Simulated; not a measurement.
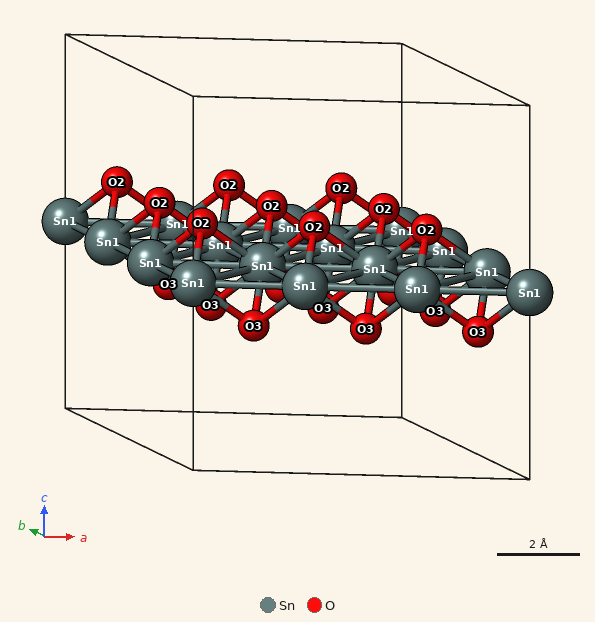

The structure as given in the input (ball-and-stick view of the 3 × 3 repeat of the cell, with the vacuum cut short, seen slightly off an axis; atoms are numbered from 1 in the order of the input). An atom can appear more than once, as a periodic image. Near neighbours in the periodic cell (some may lie outside the picture): Sn has 6 O at 1.99 Å and 6 Sn at 2.78 Å; O has 3 Sn at 1.99 Å.

# Geometry relaxation of SnO$_{2}$ (part 1 of 2)

SnO$_{2}$ (slab, 3 atoms in the cell), computed with DFT PBE+D3(BJ), scalar-relativistic, plane waves, PAW, no spin polarisation.

It belongs to a series of runs on one base structure; here: sheet relaxed with its cell in the plane. Figures and captions count atoms from 1; the log counts them from 0 in places.

### The program's output
```
Engine: dft, aarch64-unknown-linux-gnu
Pseudopotentials: kind: paw
Pseudopotential: Sn, paw, valence charge 14, recommended cutoff 420 eV (normal), Sn.paw
Pseudopotential: O, paw, valence charge 6, recommended cutoff 420 eV (normal), O.paw
Functional definition: PBE
  parameter kappa = 0.804
  parameter beta = 0.06672455060314922
  exchange = pbe_x(kappa = kappa, mu = beta*pi^2/3)
  correlation = pbe_c(beta = beta)
Crystal: 3 atoms, lattice volume = 136.063 Å³
Basis set: ecut = 420 eV, 2685 PW (Γ), exchange–correlation on 40×40×288 points (8 copies of the dense FFT grid, shifted against one another)
Bands: 17, of which v1, the nominal top of the filled ones, is band 13 counted from 1 (12 counted from 0)
Symmetry: 6 space group operations
k-points: 27 of 225 (time reversal used)
Non-local potential: Sn, projectors of the file, l = 0: 2, l = 1: 2, l = 2: 2, l = 3: 2
Non-local potential: O, projectors of the file, l = 0: 2, l = 1: 2, l = 2: 1
PAW form: soft (Blöchl's): semilocal exchange-correlation on the pseudo side does not see the compensation charge
PAW one-centre angular grid: Sn, 590 points (default); XC on 64 Gauss nodes
PAW one-centre angular grid: O, 110 points (default); XC on 64 Gauss nodes
Initial density: superposition of atomic densities (neutral atoms: chi_scale 0, normalization atom), corrected by the library's trained network
Initial wavefunctions: pseudopotential atomic-orbital guess
Functional: x = pbe(κ = 0.804, μ = 0.2195149727645171), c = pbe(β = 0.06672455060314922)
SCF iter   1: F=—  HF=-7156.529521 eV  |F-HF|=—  |Δ(HF+E_count)|=         —  Δρ=3.67e-3  dr2=1.41e-2  ethr=1.77e-3  p=0.000 e·Å  D=4.48e-14 V/Å  ΔV_dip=-0.00 eV  dr2_dipole=1.81e-9  V_vac-E_F(+/−)=6.61/6.61 eV  ⟨swp⟩=10.4  Hψ=3807  notcnv=0
efield: sawtooth ramp at fractional position 0.9800 (placed from the atoms, in the widest stretch of the axis that holds none; the zero of the levels goes with the place), width 0.0400; the density the first Hamiltonian is built on has a dipole p = 0.000 e·Å; the dipole correction subtracts the counter field D = 4.48e-14 V/Å, which shifts the + side's vacuum level by -0.00 eV against the − side's; the planar-averaged density in the ramp window peaks in size at 9.0e-6 e/Å³
preconditioner: auto → none  [insulator: Δε(μ)=4.097 eV  Ē_g=20.970 eV  σ=0.050 eV  W_gap=1.00  n_scr=12 (ndim 8)  ℏωp=16.2 eV  f_vac=0.748  D(μ)=0.00/eV (n_scr^D=0)  ε∞_Penn≈1.6]
SCF iter   2: F=—  HF=-7156.528256 eV  |F-HF|=—  |Δ(HF+E_count)|=   1.27e-3  Δρ=2.13e-3  dr2=4.76e-3  ethr=5.42e-5  p=0.000 e·Å  D=3.46e-5 V/Å  ΔV_dip=-0.00 eV  dr2_dipole=1.74e-8  V_vac-E_F(+/−)=6.75/6.75 eV  ⟨swp⟩=3.4  Hψ=1334  notcnv=0
SCF iter   3: F=—  HF=-7156.527284 eV  |F-HF|=—  |Δ(HF+E_count)|=   9.72e-4  Δρ=7.60e-4  dr2=3.38e-4  ethr=1.83e-5  p=-0.000 e·Å  D=-3.21e-5 V/Å  ΔV_dip=0.00 eV  dr2_dipole=1.49e-8  V_vac-E_F(+/−)=6.77/6.77 eV  ⟨swp⟩=2.7  Hψ=818  notcnv=0
SCF iter   4: F=—  HF=-7156.527877 eV  |F-HF|=—  |Δ(HF+E_count)|=   5.93e-4  Δρ=1.42e-4  dr2=2.16e-5  ethr=1.30e-6  p=0.000 e·Å  D=1.82e-4 V/Å  ΔV_dip=-0.00 eV  dr2_dipole=5.01e-7  V_vac-E_F(+/−)=6.82/6.83 eV  ⟨swp⟩=3.9  Hψ=1125  notcnv=0
SCF iter   5: F=—  HF=-7156.527939 eV  |F-HF|=—  |Δ(HF+E_count)|=   6.21e-5  Δρ=7.85e-5  dr2=1.09e-5  ethr=8.29e-8  p=-0.000 e·Å  D=-2.71e-4 V/Å  ΔV_dip=0.01 eV  dr2_dipole=1.13e-6  V_vac-E_F(+/−)=6.84/6.83 eV  ⟨swp⟩=3.3  Hψ=1113  notcnv=0
SCF iter   6: F=—  HF=-7156.527944 eV  |F-HF|=—  |Δ(HF+E_count)|=   4.92e-6  Δρ=6.11e-5  dr2=8.04e-6  ethr=4.21e-8  p=0.000 e·Å  D=2.46e-4 V/Å  ΔV_dip=-0.01 eV  dr2_dipole=9.54e-7  V_vac-E_F(+/−)=6.84/6.84 eV  ⟨swp⟩=3.0  Hψ=931  notcnv=0
SCF iter   7: F=—  HF=-7156.527947 eV  |F-HF|=—  |Δ(HF+E_count)|=   3.10e-6  Δρ=1.70e-5  dr2=6.93e-7  ethr=3.09e-8  p=0.000 e·Å  D=7.47e-5 V/Å  ΔV_dip=-0.00 eV  dr2_dipole=8.47e-8  V_vac-E_F(+/−)=6.84/6.84 eV  ⟨swp⟩=2.5  Hψ=810  notcnv=0
SCF iter   8: F=-7156.527947 eV  HF=-7156.527947 eV  |F-HF|=1.43e-8  |Δ(HF+E_count)|=   4.13e-7  Δρ=4.52e-6  dr2=3.73e-8  ethr=3.85e-10  p=0.000 e·Å  D=1.32e-5 V/Å  ΔV_dip=-0.00 eV  dr2_dipole=3.09e-9  V_vac-E_F(+/−)=6.84/6.84 eV  ⟨swp⟩=11.6  Hψ=3226  notcnv=0
SCF 1 converged in 8 iterations: F = -7156.527947 eV  dr2 = 3.73e-8
  greatest PAW one-centre occupation: 0.998 electrons in one spin orbital (limit 2), on the Sn atom at site 0 (counted from 0), in its partial waves of l = 2
relax step   1: F+E_penalty+E_count = -7156.52794728 eV  Δ(F+E_penalty+E_count) = +0.000e0 eV  max|allowed force component| = 1.192e0 eV/Å  Δτ_max = 0.0000 Å  P = +15.594 GPa  Ω = 136.063 Å³  fix = [c, alpha, beta]  reactions: c +3.307 GPa  (8 SCF iters, dr2 threshold 1.00e-7 eV, accepted)
Crystal: 3 atoms, lattice volume = 149.843 Å³
Basis set: ecut = 420 eV, 2901 PW (Γ), exchange–correlation on 40×40×288 points (8 copies of the dense FFT grid, shifted against one another)
Initial density: handed on by an earlier stage of this run
Initial wavefunctions: those handed on with the density
iter 1 solved again at ethr=3.97e-4 eV; its pass at ethr=3.10e-3 eV (dr2=1.03e-1 eV) is discarded
SCF iter   1: F=—  HF=-7157.888328 eV  |F-HF|=—  |Δ(HF+E_count)|=         —  Δρ=8.85e-3  dr2=1.04e-1  ethr=3.97e-4  p=0.000 e·Å  D=1.32e-5 V/Å  ΔV_dip=-0.00 eV  dr2_dipole=3.86e-9  V_vac-E_F(+/−)=6.71/6.71 eV  ⟨swp⟩=1.2  Hψ=3692  notcnv=0
efield: sawtooth ramp at fractional position 0.9800 (handed on by an earlier solve), width 0.0400; the density the first Hamiltonian is built on has a dipole p = 0.000 e·Å; the dipole correction subtracts the counter field D = 1.32e-5 V/Å, which shifts the + side's vacuum level by -0.00 eV against the − side's; the planar-averaged density in the ramp window peaks in size at 3.9e-6 e/Å³
preconditioner: auto → none  [insulator: Δε(μ)=3.799 eV  Ē_g=20.281 eV  σ=0.050 eV  W_gap=1.00  n_scr=12 (ndim 8)  ℏωp=15.5 eV  f_vac=0.753  D(μ)=0.00/eV (n_scr^D=0)  ε∞_Penn≈1.6]
SCF iter   2: F=—  HF=-7157.866172 eV  |F-HF|=—  |Δ(HF+E_count)|=   2.22e-2  Δρ=4.82e-3  dr2=2.39e-2  ethr=3.97e-4  p=-0.000 e·Å  D=-3.50e-5 V/Å  ΔV_dip=0.00 eV  dr2_dipole=1.68e-8  V_vac-E_F(+/−)=7.04/7.03 eV  ⟨swp⟩=3.4  Hψ=958  notcnv=0
SCF iter   3: F=—  HF=-7157.859558 eV  |F-HF|=—  |Δ(HF+E_count)|=   6.61e-3  Δρ=1.33e-3  dr2=1.59e-3  ethr=9.20e-5  p=0.000 e·Å  D=3.15e-5 V/Å  ΔV_dip=-0.00 eV  dr2_dipole=1.84e-8  V_vac-E_F(+/−)=7.04/7.04 eV  ⟨swp⟩=2.6  Hψ=875  notcnv=0
SCF iter   4: F=—  HF=-7157.859545 eV  |F-HF|=—  |Δ(HF+E_count)|=   1.25e-5  Δρ=3.52e-4  dr2=8.32e-5  ethr=6.13e-6  p=-0.000 e·Å  D=-1.26e-4 V/Å  ΔV_dip=0.00 eV  dr2_dipole=2.57e-7  V_vac-E_F(+/−)=7.09/7.09 eV  ⟨swp⟩=2.9  Hψ=982  notcnv=0
SCF iter   5: F=—  HF=-7157.859543 eV  |F-HF|=—  |Δ(HF+E_count)|=   2.41e-6  Δρ=1.16e-4  dr2=3.28e-5  ethr=3.20e-7  p=0.000 e·Å  D=4.76e-4 V/Å  ΔV_dip=-0.01 eV  dr2_dipole=3.73e-6  V_vac-E_F(+/−)=7.10/7.11 eV  ⟨swp⟩=2.3  Hψ=709  notcnv=0
SCF iter   6: F=—  HF=-7157.859542 eV  |F-HF|=—  |Δ(HF+E_count)|=   4.73e-7  Δρ=9.23e-5  dr2=2.24e-5  ethr=1.26e-7  p=-0.000 e·Å  D=-3.98e-4 V/Å  ΔV_dip=0.01 eV  dr2_dipole=2.64e-6  V_vac-E_F(+/−)=7.11/7.10 eV  ⟨swp⟩=2.8  Hψ=789  notcnv=0
SCF iter   7: F=—  HF=-7157.859540 eV  |F-HF|=—  |Δ(HF+E_count)|=   2.70e-6  Δρ=4.19e-5  dr2=4.35e-6  ethr=8.63e-8  p=-0.000 e·Å  D=-1.66e-4 V/Å  ΔV_dip=0.00 eV  dr2_dipole=5.01e-7  V_vac-E_F(+/−)=7.11/7.11 eV  ⟨swp⟩=1.0  Hψ=459  notcnv=0
iter 8 did not close the SCF: its close was put off until two iterations running show no level that it waits for move by more than its bar (scf_convergence_deferred on its scf_iter line)
SCF iter   8: F=-7157.859539 eV  HF=-7157.859539 eV  |F-HF|=4.23e-8  |Δ(HF+E_count)|=   3.42e-7  Δρ=6.17e-6  dr2=6.38e-8  ethr=1.15e-9  p=-0.000 e·Å  D=-2.23e-5 V/Å  ΔV_dip=0.00 eV  dr2_dipole=6.01e-9  V_vac-E_F(+/−)=7.11/7.11 eV  ⟨swp⟩=7.8  Hψ=2940  notcnv=0
iter 9 did not close the SCF: its close was put off until two iterations running show no level that it waits for move by more than its bar (scf_convergence_deferred on its scf_iter line)
SCF iter   9: F=-7157.859539 eV  HF=-7157.859539 eV  |F-HF|=2.09e-11  |Δ(HF+E_count)|=   6.32e-9  Δρ=1.01e-6  dr2=1.16e-9  ethr=2.45e-10  p=-0.000 e·Å  D=-6.14e-6 V/Å  ΔV_dip=0.00 eV  dr2_dipole=1.29e-10  V_vac-E_F(+/−)=7.11/7.11 eV  ⟨swp⟩=3.3  Hψ=1685  notcnv=0
SCF iter  10: F=-7157.859539 eV  HF=-7157.859539 eV  |F-HF|=1.82e-12  |Δ(HF+E_count)|=  7.34e-10  Δρ=2.89e-7  dr2=9.85e-11  ethr=4.47e-12  p=-0.000 e·Å  D=-6.56e-7 V/Å  ΔV_dip=0.00 eV  dr2_dipole=5.52e-12  V_vac-E_F(+/−)=7.11/7.11 eV  ⟨swp⟩=1.3  Hψ=1349  notcnv=0
SCF 2 converged in 10 iterations: F = -7157.859539 eV  dr2 = 9.85e-11
[... from here on the iterations of each SCF are left out, up to the last one ...]
relax step   2: F+E_penalty+E_count = -7157.85953931 eV  Δ(F+E_penalty+E_count) = -1.332e0 eV  max|allowed force component| = 1.369e-1 eV/Å  Δτ_max = 0.0251 Å  P = +7.468 GPa  Ω = 149.843 Å³  energy of the carried Pulay correction = -1.975e-2 eV  fix = [c, alpha, beta]  reactions: c +0.206 GPa  (10 SCF iters, dr2 threshold 3.00e-7 eV, accepted)
Crystal: 3 atoms, lattice volume = 164.110 Å³
Basis set: ecut = 420 eV, 3201 PW (Γ), exchange–correlation on 40×40×288 points (8 copies of the dense FFT grid, shifted against one another)
efield: sawtooth ramp at fractional position 0.9800 (handed on by an earlier solve), width 0.0400; the density the first Hamiltonian is built on has a dipole p = -0.000 e·Å; the dipole correction subtracts the counter field D = -6.56e-7 V/Å, which shifts the + side's vacuum level by +0.00 eV against the − side's; the planar-averaged density in the ramp window peaks in size at 2.1e-7 e/Å³
preconditioner: auto → none  [insulator: Δε(μ)=3.405 eV  Ē_g=19.811 eV  σ=0.050 eV  W_gap=1.00  n_scr=12 (ndim 8)  ℏωp=14.8 eV  f_vac=0.756  D(μ)=0.00/eV (n_scr^D=0)  ε∞_Penn≈1.6]
SCF 3 converged in 8 iterations: F = -7158.500077 eV  dr2 = 2.99e-8
relax step   3: F+E_penalty+E_count = -7158.50007700 eV  Δ(F+E_penalty+E_count) = -6.405e-1 eV  max|allowed force component| = 1.859e-1 eV/Å  Δτ_max = 0.0494 Å  P = +2.418 GPa  Ω = 164.110 Å³  energy of the carried Pulay correction = -3.830e-2 eV  fix = [c, alpha, beta]  reactions: c -0.732 GPa  (8 SCF iters, dr2 threshold 3.00e-7 eV, accepted)
Crystal: 3 atoms, lattice volume = 174.260 Å³
Basis set: ecut = 420 eV, 3369 PW (Γ), exchange–correlation on 40×40×288 points (8 copies of the dense FFT grid, shifted against one another)
efield: sawtooth ramp at fractional position 0.9800 (handed on by an earlier solve), width 0.0400; the density the first Hamiltonian is built on has a dipole p = 0.000 e·Å; the dipole correction subtracts the counter field D = 3.29e-6 V/Å, which shifts the + side's vacuum level by -0.00 eV against the − side's; the planar-averaged density in the ramp window peaks in size at 3.5e-6 e/Å³
preconditioner: auto → none  [insulator: Δε(μ)=2.994 eV  Ē_g=19.519 eV  σ=0.050 eV  W_gap=1.00  n_scr=12 (ndim 8)  ℏωp=14.3 eV  f_vac=0.759  D(μ)=0.00/eV (n_scr^D=0)  ε∞_Penn≈1.5]
SCF 4 converged in 7 iterations: F = -7158.636305 eV  dr2 = 3.64e-8
relax step   4: F+E_penalty+E_count = -7158.63630450 eV  Δ(F+E_penalty+E_count) = -1.362e-1 eV  max|allowed force component| = 1.299e-1 eV/Å  Δτ_max = 0.0476 Å  P = -0.045 GPa  Ω = 174.260 Å³  energy of the carried Pulay correction = -5.047e-2 eV  fix = [c, alpha, beta]  reactions: c -0.775 GPa  (7 SCF iters, dr2 threshold 3.00e-7 eV, accepted)
Crystal: 3 atoms, lattice volume = 175.689 Å³
Basis set: ecut = 420 eV, 3393 PW (Γ), exchange–correlation on 40×40×288 points (8 copies of the dense FFT grid, shifted against one another)
efield: sawtooth ramp at fractional position 0.9800 (handed on by an earlier solve), width 0.0400; the density the first Hamiltonian is built on has a dipole p = 0.000 e·Å; the dipole correction subtracts the counter field D = 3.56e-6 V/Å, which shifts the + side's vacuum level by -0.00 eV against the − side's; the planar-averaged density in the ramp window peaks in size at 4.6e-6 e/Å³
preconditioner: auto → none  [insulator: Δε(μ)=2.987 eV  Ē_g=19.486 eV  σ=0.050 eV  W_gap=1.00  n_scr=12 (ndim 8)  ℏωp=14.3 eV  f_vac=0.757  D(μ)=0.00/eV (n_scr^D=0)  ε∞_Penn≈1.5]
SCF 5 converged in 6 iterations: F = -7158.637876 eV  dr2 = 1.56e-7
relax step   5: F+E_penalty+E_count = -7158.63787643 eV  Δ(F+E_penalty+E_count) = -1.572e-3 eV  max|allowed force component| = 5.388e-2 eV/Å  Δτ_max = 0.0113 Å  P = -0.259 GPa  Ω = 175.689 Å³  energy of the carried Pulay correction = -5.212e-2 eV  fix = [c, alpha, beta]  reactions: c -0.657 GPa  (6 SCF iters, dr2 threshold 3.00e-7 eV, accepted)
Crystal: 3 atoms, lattice volume = 175.713 Å³
efield: sawtooth ramp at fractional position 0.9800 (handed on by an earlier solve), width 0.0400; the density the first Hamiltonian is built on has a dipole p = -0.000 e·Å; the dipole correction subtracts the counter field D = -2.70e-5 V/Å, which shifts the + side's vacuum level by +0.00 eV against the − side's; the planar-averaged density in the ramp window peaks in size at 4.7e-6 e/Å³
preconditioner: auto → none  [insulator: Δε(μ)=3.001 eV  Ē_g=19.493 eV  σ=0.050 eV  W_gap=1.00  n_scr=12 (ndim 8)  ℏωp=14.3 eV  f_vac=0.757  D(μ)=0.00/eV (n_scr^D=0)  ε∞_Penn≈1.5]
SCF 6 converged in 6 iterations: F = -7158.638051 eV  dr2 = 6.80e-8
relax step   6: F+E_penalty+E_count = -7158.63805103 eV  Δ(F+E_penalty+E_count) = -1.746e-4 eV  max|allowed force component| = 1.021e-3 eV/Å  Δτ_max = 0.0039 Å  P = -0.180 GPa  Ω = 175.713 Å³  energy of the carried Pulay correction = -5.215e-2 eV  fix = [c, alpha, beta]  reactions: c -0.554 GPa  (6 SCF iters, dr2 threshold 1.81e-7 eV, accepted)
Basis set: ecut = 420 eV, 3393 PW (Γ), exchange–correlation on 48×48×288 points (8 copies of the dense FFT grid, shifted against one another)
Initial wavefunctions: pseudopotential atomic-orbital guess (no wavefunctions were taken with the density)
efield: sawtooth ramp at fractional position 0.9800 (handed on by an earlier solve), width 0.0400; the density the first Hamiltonian is built on has a dipole p = -0.000 e·Å; the dipole correction subtracts the counter field D = -1.09e-5 V/Å, which shifts the + side's vacuum level by +0.00 eV against the − side's; the planar-averaged density in the ramp window peaks in size at 4.7e-6 e/Å³
preconditioner: auto → none  [insulator: Δε(μ)=3.010 eV  Ē_g=19.455 eV  σ=0.050 eV  W_gap=1.00  n_scr=12 (ndim 8)  ℏωp=14.3 eV  f_vac=0.757  D(μ)=0.00/eV (n_scr^D=0)  ε∞_Penn≈1.5]
SCF 7 converged in 9 iterations: F = -7158.839847 eV  dr2 = 2.81e-11
relax step   7: F+E_penalty+E_count = -7158.83984742 eV  Δ(F+E_penalty+E_count) = -2.018e-1 eV  max|allowed force component| = 2.423e-2 eV/Å  Δτ_max = 0.0000 Å  P = +1.097 GPa  Ω = 175.713 Å³  fix = [c, alpha, beta]  reactions: c +0.043 GPa  stress off target by 1.62e0 GPa on what of the cell is left free  SCF on the basis re-selected at this cell (its energy is not comparable with the rows above)  (9 SCF iters)
basis re-selected at this cell: Δ(F+E_penalty+E_count) = -2.018e-1 eV, ΔP = +1.277 GPa vs the last step (what re-selecting the basis moved, of the pressure what is left beyond the Pulay correction that the steps carried, after the strain that the cell walked since its last selection, with what the two solves' SCF thresholds leave and, on support functions, any second-order correction that the steps lacked; it is no measure of the basis error at this ecutwfc). The dense FFT grid was sized anew with the basis: this SCF ran on 24×24×144 points, the steps before it on 20×20×144, so part of this shift can come from that change (see relax.cell in the input reference). This SCF's stress stands 1.62e0 GPa from its target on what of the cell is left free (relax.cell.stress_tol is 5.00e-2 GPa) and its largest allowed force component is 2.42e-2 eV/Å (relax.f_tol is 2.00e-2 eV/Å): not within both, so this SCF does not close the relaxation
Crystal: 3 atoms, lattice volume = 180.487 Å³
Basis set: ecut = 420 eV, 3561 PW (Γ), exchange–correlation on 48×48×288 points (8 copies of the dense FFT grid, shifted against one another)
efield: sawtooth ramp at fractional position 0.9800 (handed on by an earlier solve), width 0.0400; the density the first Hamiltonian is built on has a dipole p = 0.000 e·Å; the dipole correction subtracts the counter field D = 1.85e-7 V/Å, which shifts the + side's vacuum level by -0.00 eV against the − side's; the planar-averaged density in the ramp window peaks in size at 4.2e-6 e/Å³
preconditioner: auto → none  [insulator: Δε(μ)=2.743 eV  Ē_g=19.299 eV  σ=0.050 eV  W_gap=1.00  n_scr=12 (ndim 8)  ℏωp=14.1 eV  f_vac=0.760  D(μ)=0.00/eV (n_scr^D=0)  ε∞_Penn≈1.5]
SCF 8 converged in 7 iterations: F = -7158.863044 eV  dr2 = 1.09e-7
relax step   8: F+E_penalty+E_count = -7158.86304355 eV  Δ(F+E_penalty+E_count) = -2.320e-2 eV  max|allowed force component| = 3.490e-3 eV/Å  Δτ_max = 0.0181 Å  P = +0.268 GPa  Ω = 180.487 Å³  energy of the carried Pulay correction = -6.013e-3 eV  fix = [c, alpha, beta]  reactions: c +0.016 GPa  (7 SCF iters, dr2 threshold 3.00e-7 eV, accepted)
```

Cost: the run behind this (3 atoms in its input) took 23 s (wall time) on 4 threads of Arm Neoverse V2, with a peak memory of 0.48 GiB. Command: `dft run input.yaml --threads 4 --pin off --max-ram 8847MiB --backend cpu --events-out ev --progress --plain --runs-dir out`. The host was shared, so the time is rough. The program was a development build.
